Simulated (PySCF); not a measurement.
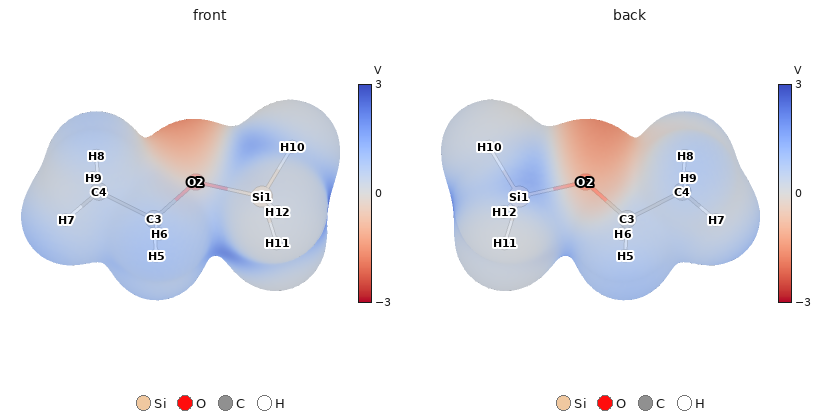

*C₂H₈OSi (Si(OEt)H3). The molecular electrostatic potential painted on the density surface at 0.004 e/bohr³, seen from the front and from behind; red is negative and blue positive.*

Geometry: PBE0-D3(BJ)/def2-SVP.

Computed with PySCF, PBE0/pcSseg-1, SCF density, gas phase, non-relativistic.

Input

```
{"job": {"kind": "nmr", "xc": "PBE0", "basis": "pcSseg-1"}, "charge": 0, "multiplicity": 1}
Si     0.843008    -0.097543    -1.900428
O      0.675344    -0.021798    -0.247243
C     -0.568338     0.050358     0.408289
C     -0.351035     0.047249     1.902794
H     -1.109495     0.968691     0.105602
H     -1.209011    -0.805543     0.116841
H     -1.311917     0.099973     2.436588
H      0.172095    -0.869701     2.211955
H      0.264124     0.908364     2.202903
H      2.301740    -0.179989    -2.177280
H      0.263435     1.118872    -2.554839
H      0.145512    -1.301672    -2.454212
```

Launched as:

```sh
OMP_NUM_THREADS=1 python probes_run.py task.json out
```

Question: Describe the electrostatic potential map.

Answer: The most negative region (about −1.6 V) lies over O2, the most positive (about +2.1 V) over Si1. O2 is a likely acceptor of a hydrogen bond.

Question: How polar is the molecule by this calculation?

Answer: Its dipole moment is 1.10 D.

The PBE0/pcSseg-1 NMR shielding run behind this (12 atoms in its input) took 12 s on one thread of Arm Neoverse V1, with a peak memory of 0.55 GiB. The host was shared with other jobs, which can slow a run.
